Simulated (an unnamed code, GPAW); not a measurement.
# Cutoff, mesh and smearing for a 10-layer slab of Rh(110), part 2 of 3

Aim: the settings at which the work function of a 10-layer slab of Rh(110) stops moving.

GPAW 26.7.0 and the unnamed code; unnamed-code plane waves; slab in vacuum with a dipole correction, relaxation (the session's first sound run).

So far: The starting structure; Relaxing the atoms.

### Step 2. Relaxing the atoms (continued)

The valence density, planar mean oscillates, so the rows of the table below give means over windows of 1.32 Å about each position, cut where the curve ends. Its maxima inside the range that stand out by 2 % of the span (Å: e/Å³): 8.0: 1.58, 9.4: 1.64, 10.7: 1.64, 12.0: 1.64, 13.3: 1.62, 14.8: 1.63, 16.1: 1.64, 17.4: 1.62, 18.9: 1.65, 20.0: 1.60. Its minima: 8.6: 0.837, 9.9: 0.844, 11.4: 0.837, 12.7: 0.827, 14.0: 0.770, 15.4: 0.853, 16.8: 0.798, 18.1: 0.741, 19.5: 1.03.

Valence density, planar mean against z; means over each step:

| z (Å) | valence density, planar mean (e/Å³) |
| --- | --- |
| 3.30 | 1.3e-5 |
| 4.62 | 3.4e-4 |
| 5.94 | 0.0101 |
| 7.26 | 0.536 |
| 8.58 | 1.22 |
| 9.90 | 1.23 |
| 11.22 | 1.23 |
| 12.54 | 1.23 |
| 13.86 | 1.20 |
| 15.18 | 1.24 |
| 16.50 | 1.21 |
| 17.82 | 1.19 |
| 19.14 | 1.33 |
| 20.46 | 0.939 |
| 21.78 | 0.0280 |
| 23.10 | 8.4e-4 |
| 24.42 | 3.0e-5 |

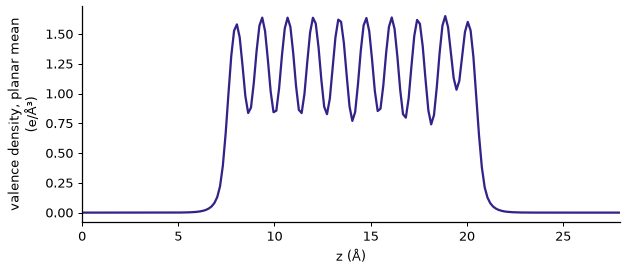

Valence density, planar mean, plotted against z.

The relaxation lowered the energy of the cell by 0.0535 eV.

### Step 3. Plane waves, PBE

The work function is the vacuum plateau of the electrostatic potential less the Fermi level; a dipole layer lets the two faces have plateaus of their own.

This step: GPAW, PAW setups; slab in vacuum (GPAW 26.7.0).

File run.py:

```python
import json
import numpy as np
from ase import Atoms
from gpaw import GPAW, PW

slab = Atoms(
    ['Rh', 'Rh', 'Rh', 'Rh', 'Rh', 'Rh', 'Rh', 'Rh', 'Rh', 'Rh'],
    positions=[
        [1.90000, 1.34350, 8.00000],
        [0.00000, 0.00000, 9.34350],
        [1.90000, 1.34350, 10.68701],
        [0.00000, 0.00000, 12.03051],
        [1.90000, 1.34350, 13.37401],
        [0.00000, 0.00000, 14.75402],
        [1.90000, 1.34350, 16.08867],
        [0.00000, 0.00000, 17.45690],
        [1.90000, 1.34350, 18.85882],
        [0.00000, 0.00000, 20.08180]],
    cell=[[3.8, 0.0, 0.0], [0.0, 2.68701, 0.0], [0.0, 0.0, 28.09153]],
    pbc=[True, True, False])

slab.calc = GPAW(mode=PW(400), xc='PBE', kpts={'size': (8, 12, 1), 'gamma': True},
                 occupations={'name': 'fermi-dirac', 'width': 0.1}, nbands='160%',
                 convergence={'density': 1e-05}, maxiter=200,
                 poissonsolver={'dipolelayer': 'xy'},
                 symmetry={'tolerance': 1e-3}, txt='slab.txt')
result = {}
energy = slab.get_potential_energy()
fermi = slab.calc.get_fermi_level()
v = slab.calc.get_electrostatic_potential().mean((0, 1)) - fermi
n = slab.calc.get_pseudo_density().mean((0, 1))
L = slab.cell[2, 2]
z = np.arange(len(v)) * L / len(v)
low, high = slab.positions[:, 2].min(), slab.positions[:, 2].max()
below, above = np.interp([low - 5.8, high + 5.8], z, v)
slopes = [np.interp(x, z, np.gradient(v, z)) for x in (low - 5.8, high + 5.8)]
eps = np.array([[slab.calc.get_eigenvalues(k, s) for k in range(len(slab.calc.get_ibz_k_points()))]
                for s in range(slab.calc.get_number_of_spins())]) - fermi
top, bottom = eps[eps < 0].max(), eps[eps > 0].min()
dipole = slab.get_dipole_moment()[2]
print(f'energy {energy:.4f} eV, Fermi level {fermi:.4f} eV, dipole {dipole:.5f} e A')
print(f'potential 5.8 A off the faces, from the Fermi level: lower {below:.4f} eV, upper {above:.4f} eV')
print(f'slope of the potential there: lower {slopes[0]:.5f}, upper {slopes[1]:.5f} eV/A')
print(f'nearest levels on the mesh: {top:.4f} and {bottom:.4f} eV')
print('magnetic moment', round(slab.get_magnetic_moment(), 3))
result.update(energy=energy, fermi=fermi, dipole=dipole, below=below, above=above, slopes=slopes, edges=[top, bottom],
              z=z.tolist(), v=v.tolist(), n=n.tolist(), positions=slab.positions.tolist(),
              forces=slab.get_forces(apply_constraint=False).tolist(), moments=slab.get_magnetic_moments().tolist())
json.dump(result, open('result.json', 'w'))
```

Run with:

```sh
> OMP_NUM_THREADS=1 OPENBLAS_NUM_THREADS=1 python run.py
```

Numbers of over 12 decimals in the logs are rounded to 6 here.

Log:

```text
energy -69.6917 eV, Fermi level 3.2445 eV, dipole 0.00186 e A
potential 5.8 A off the faces, from the Fermi level: lower 4.6553 eV, upper 4.6239 eV
slope of the potential there: lower -0.00014, upper 0.00014 eV/A
nearest levels on the mesh: -0.0009 and 0.0024 eV
magnetic moment 0.0
```

This step gave:

```yaml
dipole_along_the_normal: 0.001864 e·Å
levels_nearest_the_fermi_level_on_the_mesh: -8.56e-4, 0.002406 eV from the Fermi level
upper_work_function: 4.624 eV
lower_work_function: 4.655 eV
```

The electrostatic potential energy of an electron (without an applied field's), less the Fermi level, planar mean oscillates, so the rows of the table below give means over windows of 1.35 Å about each position, cut where the curve ends. Its maxima inside the range that stand out by 2 % of the span (Å: eV): 8.6: -7.81, 10.0: -8.28, 11.3: -8.30, 12.7: -8.25, 14.0: -7.65, 15.4: -8.40, 16.8: -7.83, 18.1: -7.35, 19.5: -10.1. Its minima: 8.0: -14.6, 9.4: -15.5, 10.7: -15.6, 12.1: -15.5, 13.4: -15.4, 14.8: -15.5, 16.1: -15.5, 17.5: -15.3, 18.8: -15.7, 20.1: -15.0.

Electrostatic potential energy of an electron (without an applied field's), less the Fermi level, planar mean against z; means over each step:

| z (Å) | electrostatic potential energy of an electron (without an applied field's), less the Fermi level, planar mean (eV) |
| --- | --- |
| 0.68 | 4.65 |
| 2.03 | 4.66 |
| 3.38 | 4.65 |
| 4.73 | 4.64 |
| 6.08 | 4.26 |
| 7.43 | -4.96 |
| 8.78 | -11.5 |
| 10.13 | -11.9 |
| 11.48 | -11.9 |
| 12.83 | -11.8 |
| 14.18 | -11.4 |
| 15.53 | -11.9 |
| 16.88 | -11.5 |
| 18.23 | -11.1 |
| 19.58 | -12.9 |
| 20.93 | -1.54 |
| 22.28 | 4.43 |
| 23.63 | 4.62 |
| 24.98 | 4.62 |
| 26.33 | 4.62 |
| 27.68 | 4.63 |

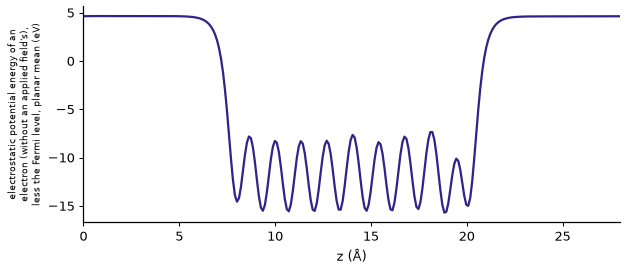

Electrostatic potential energy of an electron (without an applied field's), less the Fermi level, planar mean, plotted against z.

The pseudo valence density, planar mean oscillates, so the rows of the table below give means over windows of 2.5 Å about each position, cut where the curve ends. Its maxima inside the range that stand out by 2 % of the span (Å: e/Å³): 7.9: 1.56, 9.4: 1.68, 10.6: 1.64, 12.1: 1.68, 13.3: 1.66, 14.8: 1.68, 16.0: 1.65, 17.5: 1.67, 18.9: 1.65, 20.0: 1.59. Its minima: 8.7: 0.633, 10.0: 0.614, 11.4: 0.638, 12.7: 0.612, 14.1: 0.604, 15.4: 0.622, 16.9: 0.611, 18.1: 0.574, 19.6: 0.773.

Pseudo valence density, planar mean against z; means over each step:

| z (Å) | pseudo valence density, planar mean (e/Å³) |
| --- | --- |
| 2.5 | 4.9e-6 |
| 5.0 | 0.00222 |
| 7.5 | 0.607 |
| 10.0 | 1.12 |
| 12.5 | 1.11 |
| 15.0 | 1.07 |
| 17.5 | 1.01 |
| 20.0 | 0.937 |
| 22.5 | 0.0106 |
| 25.0 | 1.8e-5 |

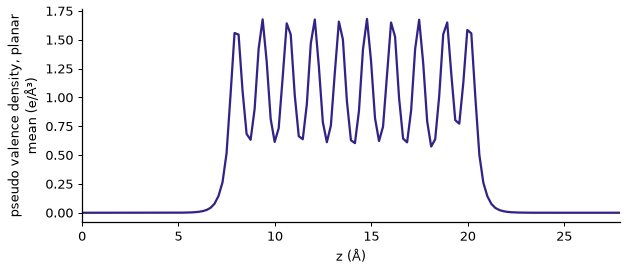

Pseudo valence density, planar mean against z.

Force by atom:

| atom | x (eV/Å) | y (eV/Å) | z (eV/Å) | size |
| --- | --- | --- | --- | --- |
| Rh1 | 0.000 | 0.000 | 0.575 | 0.575 |
| Rh2 | 0.000 | 0.000 | -0.798 | 0.798 |
| Rh3 | 0.000 | 0.000 | -0.265 | 0.265 |
| Rh4 | 0.000 | 0.000 | 0.271 | 0.271 |
| Rh5 | 0.000 | 0.000 | 0.083 | 0.083 |
| Rh6 | 0.000 | 0.000 | -0.007 | 0.007 |
| Rh7 | 0.000 | 0.000 | 0.015 | 0.015 |
| Rh8 | 0.000 | 0.000 | -0.011 | 0.011 |
| Rh9 | 0.000 | 0.000 | 0.026 | 0.026 |
| Rh10 | 0.000 | 0.000 | 0.115 | 0.115 |

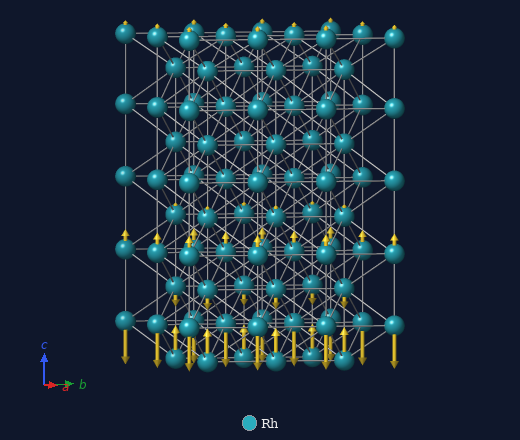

Force as arrows, the longest 0.798 eV/Å. 2×3×1 cells are drawn. Some periodic images of atoms are drawn too.

The potential is flat to 1.4e-4 eV/Å where it is read, so the vacuum is wide enough. The geometry is the other program's minimum; here the largest force on a free atom is 0.12 eV/Å.

### Step 4. Cutoff 200

The cutoff limits how sharply the smooth valence waves can vary, which tells mostly near the atoms.

Edit run.py of step 3 so:

```diff
@@ -21,3 +21,3 @@
 
-slab.calc = GPAW(mode=PW(400), xc='PBE', kpts={'size': (8, 12, 1), 'gamma': True},
+slab.calc = GPAW(mode=PW(200), xc='PBE', kpts={'size': (8, 12, 1), 'gamma': True},
                  occupations={'name': 'fermi-dirac', 'width': 0.1}, nbands='160%',
```

Log:

```text
energy -64.3029 eV, Fermi level 3.2768 eV, dipole 0.00186 e A
potential 5.8 A off the faces, from the Fermi level: lower 4.6875 eV, upper 4.6517 eV
slope of the potential there: lower -0.00033, upper -0.00006 eV/A
nearest levels on the mesh: -0.0039 and 0.0008 eV
magnetic moment 0.0
```

The run finished. A setting was moved off its sound value on purpose, so it serves as a test and not as the result.

The fault put into the input: a cutoff under that of the base run: the energy of the cell lies 5.4 eV from the base value (ecut = 200).

Side by side:

| quantity | this run | sound run | difference |
| --- | --- | --- | --- |
| upper work function (eV) | 4.6517 | 4.6239 | 0.0278 |
| lower work function (eV) | 4.6875 | 4.6553 | 0.0322 |

The two runs differ clearly in the lower work function: 4.69 eV against 4.66 eV.

### Step 5. Cutoff 300

The cutoff limits how sharply the smooth valence waves can vary, which tells mostly near the atoms.

Edit run.py of step 4 so:

```diff
@@ -21,3 +21,3 @@
 
-slab.calc = GPAW(mode=PW(200), xc='PBE', kpts={'size': (8, 12, 1), 'gamma': True},
+slab.calc = GPAW(mode=PW(300), xc='PBE', kpts={'size': (8, 12, 1), 'gamma': True},
                  occupations={'name': 'fermi-dirac', 'width': 0.1}, nbands='160%',
```

Log:

```text
LinAlgError: The leading minor of order 72 of B is not positive definite. The factorization of B could not be completed and no eigenvalues or eigenvectors were computed.
```

The run ended with an error.

The program's message: “LinAlgError: The leading minor of order 72 of B is not positive definite. The factorization of B could not be completed and no eigenvalues or eigenvectors were computed.”

### Step 6. Cutoff 700: ecut = 700

The cutoff limits how sharply the smooth valence waves can vary, which tells mostly near the atoms.

Edit run.py of step 5 so:

```diff
@@ -21,3 +21,3 @@
 
-slab.calc = GPAW(mode=PW(300), xc='PBE', kpts={'size': (8, 12, 1), 'gamma': True},
+slab.calc = GPAW(mode=PW(700), xc='PBE', kpts={'size': (8, 12, 1), 'gamma': True},
                  occupations={'name': 'fermi-dirac', 'width': 0.1}, nbands='160%',
```

Log:

```text
energy -70.0622 eV, Fermi level 3.2424 eV, dipole 0.00182 e A
potential 5.8 A off the faces, from the Fermi level: lower 4.6528 eV, upper 4.6211 eV
slope of the potential there: lower 0.00007, upper -0.00010 eV/A
nearest levels on the mesh: -0.0007 and 0.0025 eV
magnetic moment 0.0
```

This step gave:

```yaml
dipole_along_the_normal: 0.001818 e·Å
levels_nearest_the_fermi_level_on_the_mesh: -7.11e-4, 0.002529 eV from the Fermi level
upper_work_function: 4.621 eV
lower_work_function: 4.653 eV
```

The electrostatic potential energy of an electron (without an applied field's), less the Fermi level, planar mean oscillates, so the rows of the table below give means over windows of 1.36 Å about each position, cut where the curve ends. Its maxima inside the range that stand out by 2 % of the span (Å: eV): 8.6: -8.00, 10.0: -8.25, 11.4: -8.33, 12.7: -8.26, 14.0: -7.64, 15.5: -8.55, 16.8: -7.80, 18.1: -7.26, 19.5: -10.1. Its minima: 8.0: -14.6, 9.3: -15.4, 10.7: -15.6, 12.0: -15.4, 13.4: -15.4, 14.8: -15.5, 16.1: -15.5, 17.4: -15.3, 18.9: -15.8, 20.1: -15.0.

Table of electrostatic potential energy of an electron (without an applied field's), less the Fermi level, planar mean by z; means over each step:

| z (Å) | electrostatic potential energy of an electron (without an applied field's), less the Fermi level, planar mean (eV) |
| --- | --- |
| 0.68 | 4.65 |
| 2.04 | 4.65 |
| 3.40 | 4.65 |
| 4.76 | 4.64 |
| 6.12 | 4.21 |
| 7.48 | -5.65 |
| 8.84 | -11.5 |
| 10.20 | -11.9 |
| 11.56 | -11.9 |
| 12.92 | -11.8 |
| 14.28 | -11.4 |
| 15.64 | -11.9 |
| 17.00 | -11.5 |
| 18.36 | -11.3 |
| 19.72 | -12.5 |
| 21.08 | 0.225 |
| 22.44 | 4.49 |
| 23.80 | 4.62 |
| 25.16 | 4.62 |
| 26.52 | 4.62 |
| 27.88 | 4.62 |

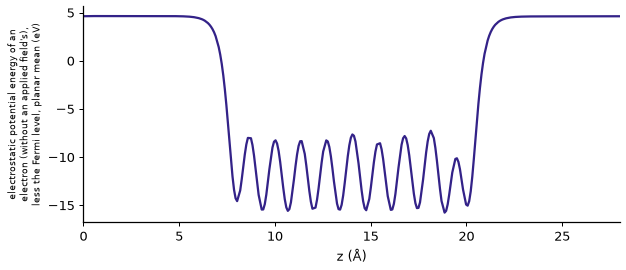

Electrostatic potential energy of an electron (without an applied field's), less the Fermi level, planar mean against z.

The pseudo valence density, planar mean oscillates, so the rows of the table below give means over windows of 2 Å about each position, cut where the curve ends. Its maxima inside the range that stand out by 2 % of the span (Å: e/Å³): 8.0: 1.64, 9.3: 1.67, 10.8: 1.65, 12.0: 1.69, 13.3: 1.66, 14.8: 1.68, 16.1: 1.67, 17.5: 1.66, 18.9: 1.64, 20.1: 1.66. Its minima: 8.7: 0.617, 10.0: 0.625, 11.4: 0.617, 12.7: 0.613, 14.1: 0.593, 15.4: 0.620, 16.7: 0.610, 18.1: 0.567, 19.4: 0.747.

Pseudo valence density, planar mean against z; means over each step:

| z (Å) | pseudo valence density, planar mean (e/Å³) |
| --- | --- |
| 4 | 1.2e-4 |
| 6 | 0.0211 |
| 8 | 0.841 |
| 10 | 1.20 |
| 12 | 0.989 |
| 14 | 1.18 |
| 16 | 0.995 |
| 18 | 1.14 |
| 20 | 0.960 |
| 22 | 0.0266 |
| 24 | 1.4e-4 |

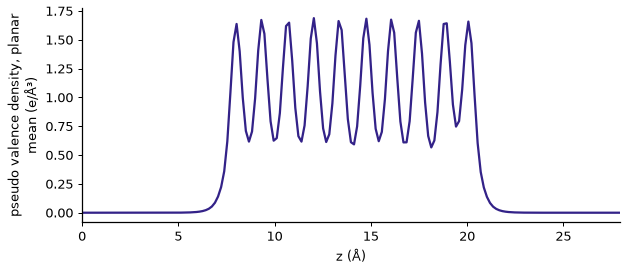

Pseudo valence density, planar mean, plotted against z.

Force by atom:

| atom | x (eV/Å) | y (eV/Å) | z (eV/Å) | size |
| --- | --- | --- | --- | --- |
| Rh1 | 0.000 | 0.000 | 0.584 | 0.584 |
| Rh2 | 0.000 | 0.000 | -0.794 | 0.794 |
| Rh3 | 0.000 | 0.000 | -0.264 | 0.264 |
| Rh4 | 0.000 | 0.000 | 0.272 | 0.272 |
| Rh5 | 0.000 | 0.000 | 0.081 | 0.081 |
| Rh6 | 0.000 | 0.000 | -0.005 | 0.005 |
| Rh7 | 0.000 | 0.000 | 0.012 | 0.012 |
| Rh8 | 0.000 | 0.000 | -0.011 | 0.011 |
| Rh9 | 0.000 | 0.000 | 0.025 | 0.025 |
| Rh10 | 0.000 | 0.000 | 0.103 | 0.103 |

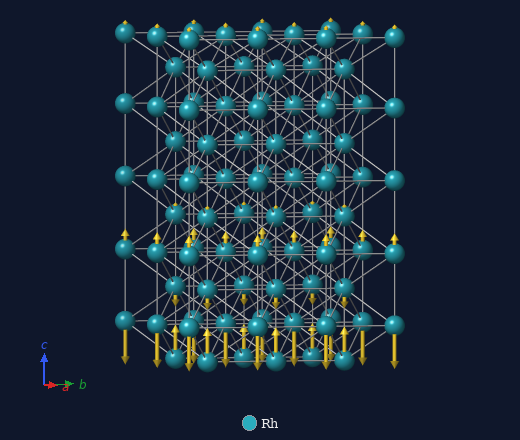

Force as arrows, the longest 0.794 eV/Å. 2×3×1 cells are drawn. Some periodic images of atoms are drawn too.

The upper face's work function is 4.621 eV, against 4.624 eV in the first plane-wave PBE run at this geometry.

### Step 7. K mesh 3×4

The mesh in the plane samples the bands: a metal's Fermi level needs it dense, and band edges must lie on it.

Edit run.py of step 6 so:

```diff
@@ -21,3 +21,3 @@
 
-slab.calc = GPAW(mode=PW(700), xc='PBE', kpts={'size': (8, 12, 1), 'gamma': True},
+slab.calc = GPAW(mode=PW(400), xc='PBE', kpts={'size': (3, 4, 1), 'gamma': True},
                  occupations={'name': 'fermi-dirac', 'width': 0.1}, nbands='160%',
```

Log:

```text
energy -70.5000 eV, Fermi level 3.2024 eV, dipole 0.00220 e A
potential 5.8 A off the faces, from the Fermi level: lower 4.6655 eV, upper 4.6281 eV
slope of the potential there: lower -0.00002, upper 0.00000 eV/A
nearest levels on the mesh: -0.0081 and 0.0062 eV
magnetic moment 0.0
```

The run finished with changed settings (kpts = [3, 4]); it serves as a test.

Side by side:

| quantity | this run | sound run | difference |
| --- | --- | --- | --- |
| upper work function (eV) | 4.6281 | 4.6239 | 0.00428 |
| lower work function (eV) | 4.6655 | 4.6553 | 0.0102 |

### Step 8. K mesh 5×7

The mesh in the plane samples the bands: a metal's Fermi level needs it dense, and band edges must lie on it.

Edit run.py of step 7 so:

```diff
@@ -21,3 +21,3 @@
 
-slab.calc = GPAW(mode=PW(400), xc='PBE', kpts={'size': (3, 4, 1), 'gamma': True},
+slab.calc = GPAW(mode=PW(400), xc='PBE', kpts={'size': (5, 7, 1), 'gamma': True},
                  occupations={'name': 'fermi-dirac', 'width': 0.1}, nbands='160%',
```

Log:

```text
energy -69.7896 eV, Fermi level 3.2423 eV, dipole 0.00171 e A
potential 5.8 A off the faces, from the Fermi level: lower 4.6568 eV, upper 4.6284 eV
slope of the potential there: lower -0.00018, upper -0.00006 eV/A
nearest levels on the mesh: -0.0063 and 0.0103 eV
magnetic moment 0.0
```

The run finished with changed settings (kpts = [5, 7]); it serves as a test.

Side by side:

| quantity | this run | sound run | difference |
| --- | --- | --- | --- |
| upper work function (eV) | 4.6284 | 4.6239 | 0.00459 |
| lower work function (eV) | 4.6568 | 4.6553 | 0.00155 |

### Step 9. K mesh 12×18

The mesh in the plane samples the bands: a metal's Fermi level needs it dense, and band edges must lie on it.

Edit run.py of step 8 so:

```diff
@@ -21,3 +21,3 @@
 
-slab.calc = GPAW(mode=PW(400), xc='PBE', kpts={'size': (5, 7, 1), 'gamma': True},
+slab.calc = GPAW(mode=PW(400), xc='PBE', kpts={'size': (12, 18, 1), 'gamma': True},
                  occupations={'name': 'fermi-dirac', 'width': 0.1}, nbands='160%',
```

Log:

```text
LinAlgError: The leading minor of order 95 of B is not positive definite. The factorization of B could not be completed and no eigenvalues or eigenvectors were computed.
```

The run ended with an error.

The program's message: “LinAlgError: The leading minor of order 95 of B is not positive definite. The factorization of B could not be completed and no eigenvalues or eigenvectors were computed.”

### Step 10. Scheme Marzari-Vanderbilt, smearing 0.2

Smearing changes the occupations near the Fermi level, and with them the level itself. Smearing helps the SCF of a metal converge, but it blurs occupations at band edges near the Fermi level.

Edit run.py of step 9 so:

```diff
@@ -21,4 +21,4 @@
 
-slab.calc = GPAW(mode=PW(400), xc='PBE', kpts={'size': (12, 18, 1), 'gamma': True},
-                 occupations={'name': 'fermi-dirac', 'width': 0.1}, nbands='160%',
+slab.calc = GPAW(mode=PW(400), xc='PBE', kpts={'size': (8, 12, 1), 'gamma': True},
+                 occupations={'name': 'marzari-vanderbilt', 'width': 0.2}, nbands='160%',
                  convergence={'density': 1e-05}, maxiter=200,
```

Log:

```text
energy -69.6900 eV, Fermi level 3.2295 eV, dipole 0.00235 e A
potential 5.8 A off the faces, from the Fermi level: lower 4.6812 eV, upper 4.6412 eV
slope of the potential there: lower -0.00005, upper 0.00008 eV/A
nearest levels on the mesh: -0.0044 and 0.0011 eV
magnetic moment 0.0
```

This step gave:

| Quantity | Value |
| --- | --- |
| dipole along the normal | 0.002345 e·Å |
| levels nearest the Fermi level on the mesh | -0.004392, 0.001148 eV from the Fermi level |
| upper work function | 4.641 eV |
| lower work function | 4.681 eV |

The electrostatic potential energy of an electron (without an applied field's), less the Fermi level, planar mean oscillates, so the rows of the table below give means over windows of 1.35 Å about each position, cut where the curve ends. Its maxima inside the range that stand out by 2 % of the span (Å: eV): 8.6: -7.80, 10.0: -8.27, 11.3: -8.29, 12.7: -8.24, 14.0: -7.65, 15.4: -8.39, 16.8: -7.82, 18.1: -7.34, 19.5: -10.1. Its minima: 8.0: -14.5, 9.4: -15.5, 10.7: -15.6, 12.1: -15.5, 13.4: -15.4, 14.8: -15.5, 16.1: -15.4, 17.5: -15.3, 18.8: -15.7, 20.1: -15.0.

Table of electrostatic potential energy of an electron (without an applied field's), less the Fermi level, planar mean by z; means over each step:

| z (Å) | electrostatic potential energy of an electron (without an applied field's), less the Fermi level, planar mean (eV) |
| --- | --- |
| 0.68 | 4.68 |
| 2.03 | 4.68 |
| 3.38 | 4.68 |
| 4.73 | 4.67 |
| 6.08 | 4.29 |
| 7.43 | -4.94 |
| 8.78 | -11.5 |
| 10.13 | -11.9 |
| 11.48 | -11.9 |
| 12.83 | -11.8 |
| 14.18 | -11.4 |
| 15.53 | -11.9 |
| 16.88 | -11.5 |
| 18.23 | -11.1 |
| 19.58 | -12.9 |
| 20.93 | -1.52 |
| 22.28 | 4.45 |
| 23.63 | 4.63 |
| 24.98 | 4.64 |
| 26.33 | 4.64 |
| 27.68 | 4.64 |

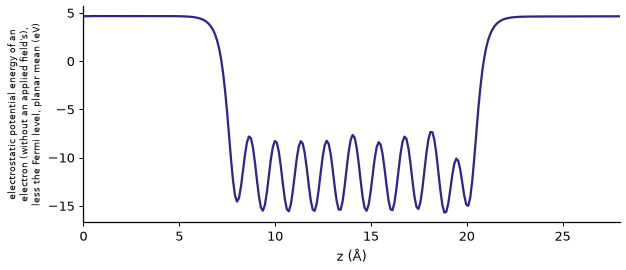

Electrostatic potential energy of an electron (without an applied field's), less the Fermi level, planar mean against z.

The upper face's work function is 4.641 eV, against 4.624 eV in the first plane-wave PBE run at this geometry.

(Continued in part 3 of 3.)

[Logs are printed without paths, hosts, clocks, repeated set-up lines and the standing remarks that a program may print on its own settings, such as how far it seeks lower states.]

[Hosts, paths, dates, database ids (printed as entryN), source tags and the programs' standing remarks are cut or masked in the printed files.]
